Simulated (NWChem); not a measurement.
**Single-point calculation, with input and output: SnS (part 1 of 3)**

The run: single-point calculation of SnS, SMILES [S][Sn]. Method and program: CASSCF/cc-pVDZ/cc-pVDZ-PP, RHF, core potentials cc-pVDZ-PP (NWChem 7.3.0).

The run did not end well.

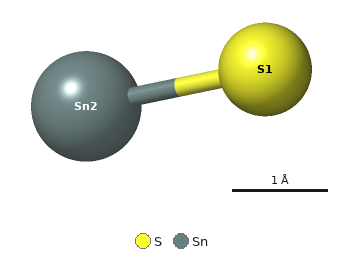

Fig. 1: The structure as given in the input (ball-and-stick view, seen at a tilt; atoms are numbered from 1 in the order of the input). Sticks mark near contacts. Bond lengths as drawn: S–Sn 2.21 Å.

Input file
```
start ssn
title "SnS"
memory stack 880 mb heap 220 mb global 1100 mb
charge 0

geometry units angstroms noautosym nocenter
  zmatrix
    S
    Sn 1 2.209026
  end
end

basis spherical bse
  S library cc-pVDZ
  Sn library cc-pVDZ-PP
end

ecp bse
  Sn library cc-pVDZ-PP
end

scf
  thresh 1e-09
  maxiter 60
  tol2e 1e-07
  vectors input hcore
end

mcscf
  active 2
  actelec 2
  multiplicity 1
  maxiter 50
end

task mcscf energy
```

Hardware: 1 thread of Intel Xeon @ 2.50GHz (Skylake/Cascade Lake), 64 GiB of memory available, shared host.

Launched with:
```bash
nwchem ssn.nw > ssn.out
```

Output
```
Northwest Computational Chemistry Package (NWChem) 7.3.0
             --------------------------------------------------------

           Job information
           ---------------

    nwchem branch   = 7.3.0
    use scalapack   = T
    input           = ssn.nw
    prefix          = ssn.
    data base       = ./ssn.db
    status          = startup
    nproc           =        1

           Memory information
           ------------------

    heap     =     28835834 doubles =      220.0 Mbytes
    stack    =    115343359 doubles =      880.0 Mbytes
    global   =    144179200 doubles =     1100.0 Mbytes (distinct from heap & stack)
    total    =    288358393 doubles =     2200.0 Mbytes
    verify   = yes
    hardfail = no

           Directory information
           ---------------------

  0 permanent = .
  0 scratch   = .

                                NWChem Input Module
                                -------------------

                                        SnS
                                        ---

 Scaling coordinates for geometry "geometry" by  1.889725989
 (inverse scale =  0.529177249)

                             Geometry "geometry" -> ""
                             -------------------------

 Output coordinates in angstroms (scale by  1.889725989 to convert to a.u.)

  No.       Tag          Charge          X              Y              Z
 ---- ---------------- ---------- -------------- -------------- --------------
    1 S                   16.0000     0.00000000     0.00000000     0.00000000
    2 Sn                  50.0000     0.00000000     0.00000000     2.20902600

      Atomic Mass
      -----------

      S                 31.972070
      Sn               117.901800

 Effective nuclear repulsion energy (a.u.)     191.6418363567

            Nuclear Dipole moment (a.u.)
            ----------------------------
        X                 Y               Z
 ---------------- ---------------- ----------------
     0.0000000000     0.0000000000   208.7226920824

                                Z-matrix (user)
                                --------

 Units are Angstrom for bonds and degrees for angles

      Type          Name      I     J     K     L     M      Value
      ----------- --------  ----- ----- ----- ----- ----- ----------
    1 Stretch                  2     1                       2.20903

            XYZ format geometry
            -------------------
     2
 geometry
 S                     0.00000000     0.00000000     0.00000000
 Sn                    0.00000000     0.00000000     2.20902600

 ==============================================================================
                                internuclear distances
 ------------------------------------------------------------------------------
       center one      |      center two      | atomic units |  angstroms
 ------------------------------------------------------------------------------
    2 Sn               |   1 S                |     4.17445  |     2.20903
 ------------------------------------------------------------------------------
                         number of included internuclear distances:          1
 ==============================================================================

                      Basis "ao basis" -> "" (spherical)
                      -----
  [basis functions not shown]

 Summary of "ao basis" -> "" (spherical)
 ------------------------------------------------------------------------------
       Tag                 Description            Shells   Functions and Types
 ---------------- ------------------------------  ------  ---------------------
 S                          cc-pVDZ                  8       18   4s3p1d
 Sn                        cc-pVDZ-PP                9       23   4s3p2d

 **** WARNING Zero Coefficient **** on atom "              Sn"
 angular momentum value:-1  standard basis set name: "cc-pVDZ-PP"
 input line that generated warning:
  1793: 2       1.0000000              0.0000000

 Local ECP potential is zero and ignored

                 ECP       "ecp basis" -> "" (cartesian)
                -----
  [basis functions not shown]

                            NWChem Direct MCSCF Module
                            --------------------------

                                        SnS

     -----------------------------------
       Basis functions:             41
       Inactive shells:             18
       Active shells:                2
       Active electrons:             2
       Symmetry:                    a
       Multiplicity:                 1
       Orbital rotations:          456
     -----------------------------------

     -----------------------------------
       E2 extrapolation:             F
       Conjugacy:                    T
       Micro CI relax:               T
       Canonical orbitals:           T
       Maximum iterations:          50
       Converge threshold:    1.00E-04
       Conjugacy resets:            20
       Initial levelshift:        0.10
     -----------------------------------

      Non-variational initial energy
      ------------------------------

 Total energy =      84.322408
 1-e energy   =       0.000000
 2-e energy   =       0.000000
 HOMO         =     -15.522156
 LUMO         =     -13.408629

   input molecular orbitals = hcore
  output molecular orbtials = ./ssn.movecs

       No. of determinants:             4

  Starting Orbital Energies
  -133.197451   -36.192419   -35.407414   -35.407414   -35.322674   -27.075308
   -24.904078   -24.847399   -24.847399   -21.355706   -21.296615   -21.296615
   -21.206196   -21.206196   -17.597303   -15.797181   -15.797181   -15.668584
   -15.522156   -13.408629   -13.306086   -13.306086   -12.882307   -12.882307
   -12.808286   -12.716648   -12.716648   -10.806904   -10.583402   -10.583402
   -10.429404   -10.429404   -10.027473    -8.957169    -8.957169    -8.624693
    -7.730552    -7.238701    -7.238701    -6.735532    27.786779

  Orbital Symmetry Irreps
a    a    a    a    a    a    a    a    a    a    a    a    a    a    a
a    a    a    a    a    a    a    a    a    a    a    a    a    a    a
a    a    a    a    a    a    a    a    a    a    a

          %%%%% MacroIteration   1 %%%%%

          Number of sigma calls:        3
                       o<<<<< (aa):             0.00
                       o<<<<< (bb):             0.00
                       o<<<<< (ab):             0.00
                       o<<<<< (total)           0.00
                       o<<<<< (aa) ff           0.00
                       o<<<<< (aa) gop          0.00
                       o<<<<< (aa) dot          0.00
                       o<<<<< (ab) str          0.00
                       o<<<<< (ab) gath         0.00
                       o<<<<< (ab) dotab        0.00
                       o<<<<< (ab) scat         0.00
                       o<<<<< (ab) sync         0.00
                       o<<<<< Density           0.00
                       o<<<<< Density one       0.00
                       o<<<<< Density two       0.00
                       o<<<<< Density ab        0.00
                       o<<<<< Spin adapt        0.00
                       o<<<<< Symm adapt        0.00

                       o<<<<< (ab) max sync:      0.00

           >>>| Valence CI:              0.322613126403
           >>>| MCSCF energy:         -604.388667018470
           >>>| Gradient norm:          0.859040888D+01
     --- Warning:    7 Hessian diagonals < 0.05 ---
     --- Warning: Precondition failed to converge:Residue: current= 0.3D+00 required= 0.3D-01---
 Increase level shift to     0.40
     --- Warning: Precondition failed to converge:Residue: current= 0.3D+00 required= 0.3D-01---
 Increase level shift to     1.00
     --- Warning: Precondition failed to converge:Residue: current= 0.3D+00 required= 0.3D-01---
 Increase level shift to     2.20
     --- Warning: Precondition failed to converge:Residue: current= 0.4D+00 required= 0.3D-01---
 Increase level shift to     4.60
     --- Warning: Precondition failed to converge:Residue: current= 0.6D-01 required= 0.3D-01---

                              ----- Line search ------

        step       energy         lsg     num-lsg   num-lsh   lsrat    time
      ------- ---------------- --------- --------- --------- ------- --------
       0.0000    -604.38866702 -5.87D+00  0.00D+00  0.00D+00 0.0D+00     81.5

          Number of sigma calls:        3
                       o<<<<< (aa):             0.00
                       o<<<<< (bb):             0.00
                       o<<<<< (ab):             0.00
                       o<<<<< (total)           0.00
                       o<<<<< (aa) ff           0.00
                       o<<<<< (aa) gop          0.00
                       o<<<<< (aa) dot          0.00
                       o<<<<< (ab) str          0.00
                       o<<<<< (ab) gath         0.00
                       o<<<<< (ab) dotab        0.00
                       o<<<<< (ab) scat         0.00
                       o<<<<< (ab) sync         0.00
                       o<<<<< Density           0.00
                       o<<<<< Density one       0.00
                       o<<<<< Density two       0.00
                       o<<<<< Density ab        0.00
                       o<<<<< Spin adapt        0.00
                       o<<<<< Symm adapt        0.00

                       o<<<<< (ab) max sync:      0.00
       1.0000    -609.43580846  6.74D-03 -2.11D+00  5.88D+00 1.1D-03     82.6
     --- Orbitals canonicalized ---

          %%%%% MacroIteration   2 %%%%%

          Number of sigma calls:        3
                       o<<<<< (aa):             0.00
                       o<<<<< (bb):             0.00
                       o<<<<< (ab):             0.00
                       o<<<<< (total)           0.00
                       o<<<<< (aa) ff           0.00
                       o<<<<< (aa) gop          0.00
                       o<<<<< (aa) dot          0.00
                       o<<<<< (ab) str          0.00
                       o<<<<< (ab) gath         0.00
                       o<<<<< (ab) dotab        0.00
                       o<<<<< (ab) scat         0.00
                       o<<<<< (ab) sync         0.00
                       o<<<<< Density           0.00
                       o<<<<< Density one       0.00
                       o<<<<< Density two       0.00
                       o<<<<< Density ab        0.00
                       o<<<<< Spin adapt        0.00
                       o<<<<< Symm adapt        0.00

                       o<<<<< (ab) max sync:      0.00

           >>>| Valence CI:             -0.998837253797
     --- Micro CI disabled ---
           >>>| MCSCF energy:         -609.435808458525
           >>>| Gradient norm:          0.620984234D+01
     --- Warning:    4 Hessian diagonals < 0.05 ---
     --- Warning: Precondition failed to converge:Residue: current= 0.7D-01 required= 0.3D-01---
 Increase level shift to     0.40
     --- Conjugacy reset ---

                              ----- Line search ------

        step       energy         lsg     num-lsg   num-lsh   lsrat    time
      ------- ---------------- --------- --------- --------- ------- --------
       0.0000    -609.43580846 -3.29D+00  0.00D+00  0.00D+00 0.0D+00    105.6
       1.0000    -609.96492704  3.32D+00  2.77D+00  6.60D+00 1.0D+00    106.6
       0.4979    -610.58420391 -8.49D-01 -8.49D-01  8.30D+00 2.6D-01    108.0
       0.6003    -610.63018673 -3.72D-02 -4.31D-02  7.93D+00 1.1D-02    109.0

          %%%%% MacroIteration   3 %%%%%

          Number of sigma calls:        3
                       o<<<<< (aa):             0.00
                       o<<<<< (bb):             0.00
                       o<<<<< (ab):             0.00
                       o<<<<< (total)           0.00
                       o<<<<< (aa) ff           0.00
                       o<<<<< (aa) gop          0.00
                       o<<<<< (aa) dot          0.00
                       o<<<<< (ab) str          0.00
                       o<<<<< (ab) gath         0.00
                       o<<<<< (ab) dotab        0.00
                       o<<<<< (ab) scat         0.00
                       o<<<<< (ab) sync         0.00
                       o<<<<< Density           0.00
                       o<<<<< Density one       0.00
                       o<<<<< Density two       0.00
                       o<<<<< Density ab        0.00
                       o<<<<< Spin adapt        0.00
                       o<<<<< Symm adapt        0.00

                       o<<<<< (ab) max sync:      0.00

           >>>| Valence CI:             -1.606597192486
           >>>| MCSCF energy:         -610.729976514100
           >>>| Gradient norm:          0.264946757D+01
     --- Warning:    2 Hessian diagonals < 0.05 ---

                              ----- Line search ------

        step       energy         lsg     num-lsg   num-lsh   lsrat    time
      ------- ---------------- --------- --------- --------- ------- --------
       0.0000    -610.72997651 -3.42D-01  0.00D+00  0.00D+00 0.0D+00    115.1

          Number of sigma calls:        3
                       o<<<<< (aa):             0.00
                       o<<<<< (bb):             0.00
                       o<<<<< (ab):             0.00
                       o<<<<< (total)           0.00
                       o<<<<< (aa) ff           0.00
                       o<<<<< (aa) gop          0.00
                       o<<<<< (aa) dot          0.00
                       o<<<<< (ab) str          0.00
                       o<<<<< (ab) gath         0.00
                       o<<<<< (ab) dotab        0.00
                       o<<<<< (ab) scat         0.00
                       o<<<<< (ab) sync         0.00
                       o<<<<< Density           0.00
                       o<<<<< Density one       0.00
                       o<<<<< Density two       0.00
                       o<<<<< Density ab        0.00
                       o<<<<< Spin adapt        0.00
                       o<<<<< Symm adapt        0.00

                       o<<<<< (ab) max sync:      0.00
       1.0000    -610.90869972  3.11D-02  7.74D-03  3.73D-01 9.1D-02    116.1

          %%%%% MacroIteration   4 %%%%%

          Number of sigma calls:        1
                       o<<<<< (aa):             0.00
                       o<<<<< (bb):             0.00
                       o<<<<< (ab):             0.00
                       o<<<<< (total)           0.00
                       o<<<<< (aa) ff           0.00
                       o<<<<< (aa) gop          0.00
                       o<<<<< (aa) dot          0.00
                       o<<<<< (ab) str          0.00
                       o<<<<< (ab) gath         0.00
                       o<<<<< (ab) dotab        0.00
                       o<<<<< (ab) scat         0.00
                       o<<<<< (ab) sync         0.00
                       o<<<<< Density           0.00
                       o<<<<< Density one       0.00
                       o<<<<< Density two       0.00
                       o<<<<< Density ab        0.00
                       o<<<<< Spin adapt        0.00
                       o<<<<< Symm adapt        0.00

                       o<<<<< (ab) max sync:      0.00

           >>>| Valence CI:             -1.646680357210
           >>>| MCSCF energy:         -610.908699720389
           >>>| Gradient norm:          0.739153431D+00

                              ----- Line search ------

        step       energy         lsg     num-lsg   num-lsh   lsrat    time
      ------- ---------------- --------- --------- --------- ------- --------
       0.0000    -610.90869972 -1.83D-02  0.00D+00  0.00D+00 0.0D+00    120.9

          Number of sigma calls:        3
                       o<<<<< (aa):             0.00
                       o<<<<< (bb):             0.00
                       o<<<<< (ab):             0.00
                       o<<<<< (total)           0.00
                       o<<<<< (aa) ff           0.00
                       o<<<<< (aa) gop          0.00
                       o<<<<< (aa) dot          0.00
                       o<<<<< (ab) str          0.00
                       o<<<<< (ab) gath         0.00
                       o<<<<< (ab) dotab        0.00
                       o<<<<< (ab) scat         0.00
                       o<<<<< (ab) sync         0.00
                       o<<<<< Density           0.00
                       o<<<<< Density one       0.00
                       o<<<<< Density two       0.00
                       o<<<<< Density ab        0.00
                       o<<<<< Spin adapt        0.00
                       o<<<<< Symm adapt        0.00

                       o<<<<< (ab) max sync:      0.00
       1.0000    -610.91981313 -3.99D-03 -3.96D-03  1.43D-02 2.2D-01    121.9
```

The NWChem run behind this (2 atoms in its input) was stopped at its time limit after 4.2 min of wall time on one thread of Intel Xeon Platinum 8259CL (Skylake/Cascade Lake). The machine was shared, so the time is rough.
